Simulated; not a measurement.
# Bands, cutoff and cost in G0W0 for SiSe2 (1T monolayer)

Wanted: a G0W0 gap for SiSe2 (1T monolayer) that is converged in bands and cutoff, or an estimate of the limit.

Main program and level: unnamed code; G0W0 on PBE, plane waves, PAW; PAW set soft_1.

### Step 1. The structure

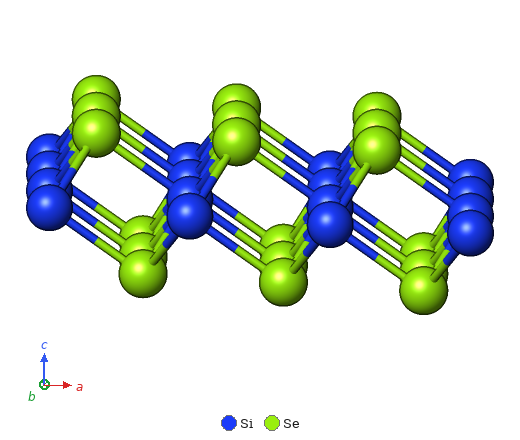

Start, viewed nearly edge on; silicon blue, selenium green. 3×3×1 cells are drawn. Some periodic images of atoms are drawn too.

The cell holds 3 atoms: 1 Si and 2 Se. Its edges and angles: a = 3.508 Å, b = 3.508 Å, c = 28.900 Å, α = 90.0°, β = 90.0°, γ = 120.0°. Vacuum lies along c.

The structure was relaxed with PBE. The runs that relaxed it are not among those shown. The Coulomb interaction is cut off across the vacuum.

### Step 2. 98 empty bands, screening to 27 eV

G0W0 replaces the xc potential by the self-energy, built once from these orbitals. Only a window of levels is corrected, while the sums run over the empty bands that the input names. This step takes PAW set soft_1 files.

The input, input.yaml:

```yaml
crystal:
  lattice:
    - [3.5082383166, 0.0, 0.0]
    - [-1.7541191583, 3.0382235047, 0.0]
    - [0.0, 0.0, 28.9]
  atoms:
    - { symbol: Si, position: [0.0, 0.0, 0.5] }
    - { symbol: Se, position: [0.3333333333, 0.6666666667, 0.5496987747] }
    - { symbol: Se, position: [0.6666666667, 0.3333333333, 0.4503012253] }
  periodic: [true, true, false]
kpoints:
  mp_grid: { grid: [6, 6, 1] }
hamiltonian:
  xc: pbe
  pseudopotentials: { kind: paw, paw: { folder: soft_1 } }
scf:
  occupations: { method: fixed }
gw:
  n_empty_bands: 98
  ecut_chi: 27.0
  qp_bands: [v2, c2]
  qp_kpoints: band_edges
  screening: { model: contour_deformation }
```

On the command line:

```
$ dft run input.yaml --threads 4 --pin off --max-ram 17510MiB --backend cpu --events-out ev --progress --plain --runs-dir out
```

Numbers of over 12 decimals in the logs are rounded to 6 here.

Output:

```text
Engine: dft, aarch64-unknown-linux-gnu
Pseudopotentials: kind: paw
Pseudopotential: Si, paw, valence charge 4, recommended cutoff 420 eV (normal), soft_1/Si.paw
Pseudopotential: Se, paw, valence charge 16, recommended cutoff 420 eV (normal), soft_1/Se.paw
Functional definition: PBE
  parameter kappa = 0.804
  parameter beta = 0.066725
  exchange = pbe_x(kappa = kappa, mu = beta*pi^2/3)
  correlation = pbe_c(beta = beta)
Crystal: 3 atoms, lattice volume = 308.040 Å³
Basis set: ecut = 420 eV, 5971 PW (Γ)
Bands: 22, of which v1, the nominal top of the filled ones, is band 18 counted from 1 (17 counted from 0)
Symmetry: 12 space group operations
Space group: P-3m1 (ITA 164), of the structure as read, at distance tolerance 6.8e-5 Å
k-points: 7 of 36
Non-local potential: Si, projectors of the file, l = 0: 2, l = 1: 2, l = 2: 1
Non-local potential: Se, projectors of the file, l = 0: 2, l = 1: 2, l = 2: 3, l = 3: 1
PAW form: soft (Blöchl's): semilocal exchange-correlation on the pseudo side does not see the compensation charge
PAW one-centre angular grid: Si, 110 points (default); XC on 64 Gauss nodes
PAW one-centre angular grid: Se, 590 points (default); XC on 64 Gauss nodes
Initial density: superposition of atomic densities (neutral atoms: chi_scale 0, normalization atom)
Initial wavefunctions: pseudopotential atomic-orbital guess
Functional: x = pbe(κ = 0.804, μ = 0.219515), c = pbe(β = 0.066725)
iter 1 solved again at ethr=1.68e-3 eV; its pass at ethr=3.10e-3 eV (dr2=6.06e-1 eV) is discarded
SCF iter   1: F=—  HF=-11575.093294 eV  |F-HF|=—  |Δ(HF+E_count)|=         —  Δρ=1.43e-2  dr2=6.04e-1  ethr=1.68e-3  ⟨swp⟩=1.9  Hψ=1056  notcnv=0  defer=11
preconditioner: auto → none  [insulator: Δε(μ)=0.671 eV  Ē_g=10.170 eV  n_scr=16 (ndim 8)  ℏωp=8.5 eV  f_vac=0.761  ε∞_Penn≈1.7]
SCF iter   2: F=—  HF=-11574.969018 eV  |F-HF|=—  |Δ(HF+E_count)|=   1.24e-1  Δρ=6.33e-3  dr2=7.88e-2  ethr=1.68e-3  ⟨swp⟩=3.0  Hψ=252  notcnv=0  defer=13
SCF iter   3: F=—  HF=-11574.966017 eV  |F-HF|=—  |Δ(HF+E_count)|=   3.00e-3  Δρ=2.07e-3  dr2=2.24e-2  ethr=2.19e-4  ⟨swp⟩=3.4  Hψ=290  notcnv=0  defer=13
SCF iter   4: F=—  HF=-11574.964828 eV  |F-HF|=—  |Δ(HF+E_count)|=   1.19e-3  Δρ=9.33e-4  dr2=1.11e-2  ethr=6.23e-5  ⟨swp⟩=5.0  Hψ=281  notcnv=0  defer=13
SCF iter   5: F=—  HF=-11574.962399 eV  |F-HF|=—  |Δ(HF+E_count)|=   2.43e-3  Δρ=2.24e-4  dr2=8.31e-5  ethr=3.09e-5  ⟨swp⟩=3.9  Hψ=273  notcnv=0  defer=13
SCF iter   6: F=—  HF=-11574.962371 eV  |F-HF|=—  |Δ(HF+E_count)|=   2.83e-5  Δρ=4.51e-5  dr2=1.14e-5  ethr=2.31e-7  ⟨swp⟩=3.1  Hψ=376  notcnv=0  defer=13
SCF iter   7: F=—  HF=-11574.962370 eV  |F-HF|=—  |Δ(HF+E_count)|=   1.19e-6  Δρ=1.49e-5  dr2=1.08e-6  ethr=3.16e-8  ⟨swp⟩=3.0  Hψ=317  notcnv=0  defer=13
SCF iter   8: F=-11574.962369 eV  HF=-11574.962369 eV  |F-HF|=4.47e-8  |Δ(HF+E_count)|=   5.92e-7  Δρ=2.73e-6  dr2=5.00e-8  ethr=2.78e-10  ⟨swp⟩=15.0  Hψ=1091  notcnv=0
SCF 1 converged in 8 iterations: F = -11574.962369 eV  dr2 = 5.00e-8
  greatest PAW one-centre occupation: 1.000 electrons in one spin orbital (limit 2), on the Se atom at site 2 (counted from 0), in its partial waves of l = 2
NSCF: frozen V_eff on 7 k-points
G₀W₀ screening: q 1/7
[... further progress lines ...]
SCF converged after 8 iterations
Free energy (F): -11574.962369 eV
Harris-Foulkes:  -11574.962369 eV  (|F-HF|=4.47e-8)
Internal energy: -11574.962369 eV  (E = F + TS)
E sigma→0 (E₀):  -11574.962369 eV
Fermi energy:    -5.658413 eV
--- Per-component energies (eV) ---
  E_band       = -1233.647856
  E_kinetic    = 264.580846
  E_local      = -66685.560397  (includes V_loc(G=0)·N_el)
  E_nonlocal   = -688.342178
  E_hartree    = 33241.441318
  E_xc         = -227.326990
  E_vxc        = -229.530269  (∫ρ·V_xc dr)
  E_paw        = -4771.320444  (= ΣΔE_a)
  E_vpaw       = -377.660954  (= ΣTr[D̂ρ^β])
  E_aug_tail   = -0.000731  (compensation charges beyond the density's cutoff)
  E_ewald      = 27291.566207
  E_smearing   = -0.000000  (= −TS)
  E_closure    = 0.000000  (closes the sum)
  Σ components = -11574.962369   (vs F -11574.962369, Δ=0.00e0)
--- Band table (eV; the first three rows and the last of 7) ---
  k-point 0: bands = [... 14 lower, -6.1650, -6.1650, -5.9701, -5.9701, -3.4215, -2.1631, -1.3239, -1.3239]
  k-point 1: bands = [... 14 lower, -7.2894, -7.2476, -6.9132, -5.6584, -2.9505, -1.5428 (-1.5428°), -0.6947, -0.3417]
  k-point 2: bands = [... 14 lower, -8.6443, -8.2060, -6.6957, -6.0335, -4.4747, -1.1787, -0.7064, 0.1491]
  k-point 6: bands = [... 14 lower, -10.3675, -9.9419, -6.8620, -6.8620, -3.6134, -0.1435, -0.1435, 0.8923]
  ° read free of the cell's end (the report's vacuum.weakly_bound_levels)
--- G₀W₀: contour deformation, 7 samples at zero and on the imaginary axis and 2 off it, 36 q-points, 98 empty bands' worth ---
  eigenvalues of the whole cell's RPA ε∞ on this k-mesh (on a slab, of 1 + 4πα/V) = 1.1690, 3.4471, 3.4471; static W/v taken at q = 0 is 0.498194
  bands read: the sum over 116 bands ends inside a degenerate multiplet in 1 slot, whose members it reads at an even weight; the widest, k=6: bands 116 to 117 (counted from 1) at 1/2 each
  gw.qp_kpoints: band_edges: 5 of 7 stored k-points solved, in 1 pass; an edge of the gap read off the rows below is read off those points alone
    valence top: of the k-points left out ik 4 came nearest to being solved in a further pass, in band 18 (counted from 1, as in the quasiparticle table): it holds the edge there only if its correction is more favourable than any solved in that band by at least 0.676 eV; those differ by 0.224 eV
    conduction bottom: of the k-points left out ik 5 came nearest to being solved in a further pass, in band 19 (counted from 1, as in the quasiparticle table): it holds the edge there only if its correction is more favourable than any solved in that band by at least 1.407 eV; those differ by 0.208 eV
    ik  band        ε_KS         Σx   Σc(E_QP)       V_xc       Z   E_QP_lin       E_QP  E_QP is
     0    17     -5.9701   -17.2885     1.9486   -15.3594  0.7474    -5.9506    -5.9506  root
     0    18     -5.9701   -17.2885     1.9486   -15.3594  0.7474    -5.9506    -5.9506  root
     0    19     -3.4215   -10.2050    -2.9818   -14.2244  0.7714    -2.3493    -2.3838  root
     0    20     -2.1631    -8.8311    -3.5558   -13.4601  0.7701    -1.0433    -1.0900  root
     1    17     -6.9132   -16.5407     2.5498   -13.6998  0.7327    -7.2081    -7.2043  root
     1    18     -5.6584   -17.5543     1.9485   -15.6314  0.7517    -5.6328    -5.6327  root
     1    19     -2.9505   -10.2403    -3.1335   -14.4214  0.7504    -1.8602    -1.9029  root
     1    20     -1.5428    -7.6153    -3.2894   -11.8424  0.7772    -0.5763    -0.6051  root
     2    17     -6.6957   -16.9043     2.4556   -14.2264  0.7244    -6.9181    -6.9179  root
     2    18     -6.0335   -17.3592     2.0613   -15.2663  0.7445    -6.0651    -6.0651  root
     2    19     -4.4747    -9.5894    -2.7869   -13.2765  0.7615    -3.5471    -3.5744  root
     2    20     -1.1787    -7.4015    -3.5468   -11.8825  0.7689    -0.2142    -0.2445  root
     3    17     -6.8098   -16.7358     2.4156   -14.1006  0.7209    -7.0283    -7.0293  root
     3    18     -6.2547   -17.2961     2.1384   -15.1002  0.7437    -6.3126    -6.3120  root
     3    19     -5.1682    -9.5436    -2.5787   -12.9615  0.7646    -4.3094    -4.3290  root
     3    20     -1.4293    -7.6929    -3.5807   -12.2168  0.7721    -0.4512    -0.4861  root
     6    17     -6.8620   -16.9054     2.4232   -14.2834  0.7241    -7.0600    -7.0608  root
     6    18     -6.8620   -16.9054     2.4232   -14.2834  0.7241    -7.0600    -7.0608  root
     6    19     -3.6134    -9.7433    -2.9444   -13.6281  0.7528    -2.6382    -2.6730  root
     6    20     -0.1435    -7.4820    -3.7487   -12.1900  0.7502     0.8584     0.8159  root
```

The job ended after 17 s (4 threads of Arm Neoverse V1, shared host; peak memory 0.7 GiB).

The column dr2 measures how far the density is from self-consistency, as an energy; F and HF (Harris–Foulkes) agree once it is small.

Numbers from this step:

```
bands summed                                 : 116
plane waves in the screening matrix          : 115
q-points in the mesh                         : 36
G0W0 gap on the mesh                         : 1.304 eV
k of the valence top                         : 0, 0.1667, 0
k of the conduction bottom                   : 0, -0.5, 0
starting gap on the mesh                     : 0.4902 eV
Z at the valence top                         : 0.7517
Z at the conduction bottom                   : 0.7646
least direct G0W0 gap on the computed points : 1.983 eV
```

The gap on the mesh goes from 0.49 eV to 1.30 eV, a correction of +0.81 eV. Between the two edge states, bare exchange in place of the xc potential would open the gap by 5.34 eV, and correlation takes back 4.53 eV.

### Step 3. 277 empty bands, screening to 54 eV

Bands and screening cutoff are moved together, since each hides the error of the other.

Changes to input.yaml since step 2:

```diff
@@ -18,4 +18,4 @@
 gw:
-  n_empty_bands: 98
-  ecut_chi: 27.0
+  n_empty_bands: 277
+  ecut_chi: 54.0
   qp_bands: [v2, c2]
```

Output:

```text
[...]
Crystal: 3 atoms, lattice volume = 308.040 Å³
Basis set: ecut = 420 eV, 5971 PW (Γ)
Bands: 22, of which v1, the nominal top of the filled ones, is band 18 counted from 1 (17 counted from 0)
Symmetry: 12 space group operations
[...]
k-points: 7 of 36
[...]
SCF iter   8: F=-11574.962369 eV  HF=-11574.962369 eV  |F-HF|=4.47e-8  |Δ(HF+E_count)|=   5.92e-7  Δρ=2.73e-6  dr2=5.00e-8  ethr=2.78e-10  ⟨swp⟩=15.0  Hψ=1091  notcnv=0
SCF 1 converged in 8 iterations: F = -11574.962369 eV  dr2 = 5.00e-8
[...]
NSCF: frozen V_eff on 7 k-points
G₀W₀ screening: q 1/7
[... further progress lines ...]
SCF converged after 8 iterations
Free energy (F): -11574.962369 eV
[...]
Internal energy: -11574.962369 eV  (E = F + TS)
E sigma→0 (E₀):  -11574.962369 eV
Fermi energy:    -5.658413 eV
[...]
--- Band table (eV; the first three rows and the last of 7) ---
  k-point 0: bands = [... 14 lower, -6.1650, -6.1650, -5.9701, -5.9701, -3.4215, -2.1631, -1.3239, -1.3239]
  k-point 1: bands = [... 14 lower, -7.2894, -7.2476, -6.9132, -5.6584, -2.9505, -1.5428 (-1.5428°), -0.6947, -0.3417]
  k-point 2: bands = [... 14 lower, -8.6443, -8.2060, -6.6957, -6.0335, -4.4747, -1.1787, -0.7064, 0.1491]
  k-point 6: bands = [... 14 lower, -10.3675, -9.9419, -6.8620, -6.8620, -3.6134, -0.1435, -0.1435, 0.8923]
  ° read free of the cell's end (the report's vacuum.weakly_bound_levels)
[...]
0    17     -5.9701   -17.2885     1.6097   -15.3594  0.7388    -6.2927    -6.2894  root
     0    18     -5.9701   -17.2885     1.6097   -15.3594  0.7388    -6.2927    -6.2894  root
     0    19     -3.4215   -10.2050    -3.2458   -14.2244  0.7633    -2.6317    -2.6478  root
     0    20     -2.1631    -8.8311    -3.8613   -13.4601  0.7618    -1.3767    -1.3954  root
     1    17     -6.9132   -16.5407     2.2845   -13.6998  0.7246    -7.4816    -7.4696  root
     1    18     -5.6584   -17.5543     1.6043   -15.6314  0.7430    -5.9797    -5.9769  root
     1    19     -2.9505   -10.2403    -3.4337   -14.4214  0.7418    -2.1849    -2.2030  root
     1    20     -1.5428    -7.6153    -3.5521   -11.8424  0.7701    -0.8564    -0.8679  root
[...]
6    17     -6.8620   -16.9054     2.1491   -14.2834  0.7182    -7.3418    -7.3349  root
     6    18     -6.8620   -16.9054     2.1491   -14.2834  0.7182    -7.3418    -7.3349  root
     6    19     -3.6134    -9.7433    -3.1969   -13.6281  0.7442    -2.9094    -2.9255  root
     6    20     -0.1435    -7.4820    -4.0353   -12.1900  0.7451     0.5481     0.5292  root
```

The job ended after 61 s (4 threads; peak memory 1.6 GiB; 3.8 min of CPU time).

Numbers from this step:

```yaml
bands_summed: 295
plane_waves_in_the_screening_matrix: 275
q_points_in_the_mesh: 36
g0w0_gap_on_the_mesh: 1.411 eV
k_of_the_valence_top: 0, 0.1667, 0
k_of_the_conduction_bottom: 0, -0.5, 0
starting_gap_on_the_mesh: 0.4902 eV
z_at_the_valence_top: 0.7430
z_at_the_conduction_bottom: 0.7557
least_direct_g0w0_gap_on_the_computed_points: 2.063 eV
```

Against the run with 6×6×1 mesh, 98 empty bands, screening to 27 eV, PAW set soft_1 files, the gap moves by +0.11 eV.

### Step 4. 597 empty bands, screening to 90 eV

Changes to input.yaml since step 3:

```diff
@@ -17,5 +17,6 @@
   occupations: { method: fixed }
+  convergence: { dr2_threshold: 1.0e-10 }
 gw:
-  n_empty_bands: 277
-  ecut_chi: 54.0
+  n_empty_bands: 597
+  ecut_chi: 90.0
   qp_bands: [v2, c2]
```

Output:

```text
[...]
Crystal: 3 atoms, lattice volume = 308.040 Å³
Basis set: ecut = 420 eV, 5971 PW (Γ)
Bands: 22, of which v1, the nominal top of the filled ones, is band 18 counted from 1 (17 counted from 0)
Symmetry: 12 space group operations
[...]
k-points: 7 of 36
[...]
1    20     -1.5428    -7.6150    -3.7094   -11.8420  0.7674    -1.0198    -1.0251  root
[...]
6    17     -6.8620   -16.9054     1.9197   -14.2834  0.7148    -7.5793    -7.5642  root
     6    18     -6.8620   -16.9054     1.9197   -14.2834  0.7148    -7.5793    -7.5642  root
     6    19     -3.6133    -9.7433    -3.3818   -13.6281  0.7411    -3.1024    -3.1104  root
     6    20     -0.1435    -7.4819    -4.1991   -12.1899  0.7434     0.3747     0.3653  root
[key lines of the parts left out:]
SCF converged after 10 iterations
Free energy (F): -11574.962369 eV
Fermi energy:    -5.658350 eV
```

It took 4.6 min on 4 threads; peak memory 3.7 GiB.

Numbers from this step:

```yaml
bands_summed: 615
plane_waves_in_the_screening_matrix: 615
g0w0_gap_on_the_mesh: 1.526 eV
k_of_the_valence_top: 0, 0.1667, 0
k_of_the_conduction_bottom: 0, -0.5, 0
starting_gap_on_the_mesh: 0.4903 eV
least_direct_g0w0_gap_on_the_computed_points: 2.153 eV
```

Against the run with 6×6×1 mesh, 277 empty bands, screening to 54 eV, PAW set soft_1 files, the gap moves by +0.11 eV.

### Step 5. 1097 empty bands, screening to 135 eV

Changes to input.yaml since step 4:

```diff
@@ -17,6 +17,5 @@
   occupations: { method: fixed }
-  convergence: { dr2_threshold: 1.0e-10 }
 gw:
-  n_empty_bands: 597
-  ecut_chi: 90.0
+  n_empty_bands: 1097
+  ecut_chi: 135.0
   qp_bands: [v2, c2]
```

Output:

```text
[...]
Crystal: 3 atoms, lattice volume = 308.040 Å³
Basis set: ecut = 420 eV, 5971 PW (Γ)
Bands: 22, of which v1, the nominal top of the filled ones, is band 18 counted from 1 (17 counted from 0)
Symmetry: 12 space group operations
[...]
k-points: 7 of 36
[...]
1    20     -1.5428    -7.6153    -3.8184   -11.8424  0.7667    -1.1307    -1.1341  root
[...]
6    17     -6.8620   -16.9054     1.7833   -14.2834  0.7143    -7.7282    -7.7007  root
     6    18     -6.8620   -16.9054     1.7833   -14.2834  0.7143    -7.7282    -7.7007  root
     6    19     -3.6134    -9.7433    -3.5022   -13.6281  0.7405    -3.2264    -3.2308  root
     6    20     -0.1435    -7.4820    -4.3014   -12.1900  0.7432     0.2688     0.2631  root
[key lines of the parts left out:]
SCF converged after 8 iterations
Free energy (F): -11574.962369 eV
Fermi energy:    -5.658413 eV
```

The job ended after 17 min (4 threads; peak memory 8.5 GiB; 67 min of CPU time).

Numbers from this step:

| Quantity | Value |
| --- | --- |
| bands summed | 1115 |
| plane waves in the screening matrix | 1105 |
| G0W0 gap on the mesh | 1.594 eV |
| k of the valence top | 0, 0.1667, 0 |
| k of the conduction bottom | 0, -0.5, 0 |
| starting gap on the mesh | 0.4902 eV |
| least direct G0W0 gap on the computed points | 2.205 eV |

Against the run with 6×6×1 mesh, 597 empty bands, screening to 90 eV, PAW set soft_1 files, the gap moves by +0.07 eV.

(Part 1 of 2 ends here.)

[Paths, hosts, dates, memory and timing lines, banners, echoed tables and standing remarks are left out of the program output.]

[Logs are printed without paths, hosts, clocks, repeated set-up lines and the standing remarks that a program may print on its own settings, such as how far it seeks lower states.]

[Runs of the session that timed out or met a known fault of the program may be left out.]

[Cells called generated may have been cut or substituted from an entry of the Crystallography Open Database or the Materials Project.]

[Hosts, paths, dates, database ids (printed as entryN), source tags and the programs' standing remarks are cut or masked in the printed files.]
